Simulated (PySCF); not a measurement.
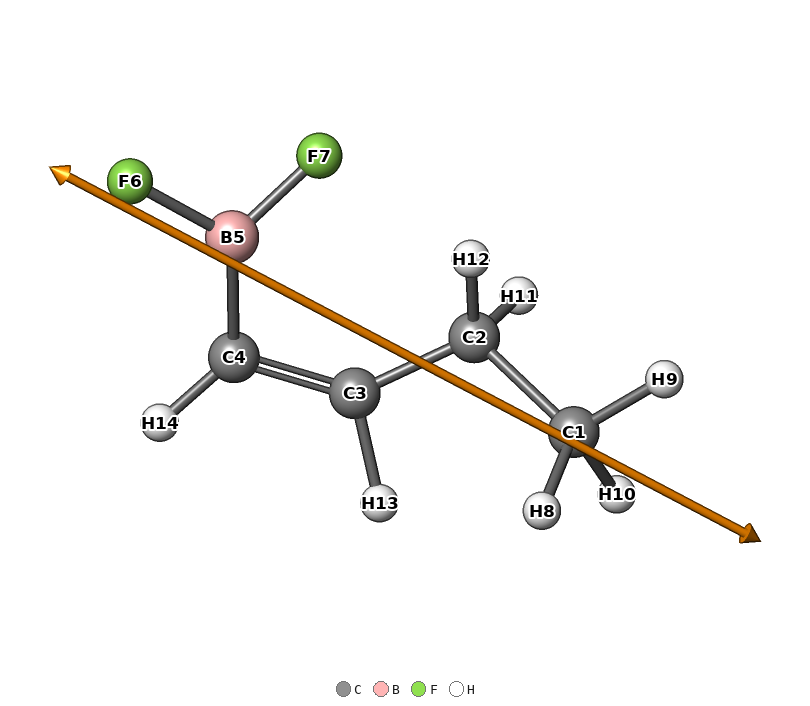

The double arrow shows the direction of the transition dipole to excited singlet state 2 (its length means nothing). Geometry: a distorted geometry made from a computed GFN2-xTB structure, not a minimum. Method: TDDFT CAM-B3LYP/def2-SVPD, vertical, gas phase, core orbitals frozen in the response (PySCF 2.14.0).

How is the transition polarised?

Answer. Nearly parallel to the B5–F6 bond.

Give its energy, strength and character.

Answer. 6.46 eV (192 nm), oscillator strength 0.23, mainly HOMO−1 → LUMO (weight 0.65); transition dipole 3.05 D.

The TDDFT CAM-B3LYP/def2-SVPD run behind this (14 atoms in its input) took 29 s of wall time on one thread of Arm Neoverse V2, with a peak memory of 0.94 GiB. The host was shared, so the time is rough.
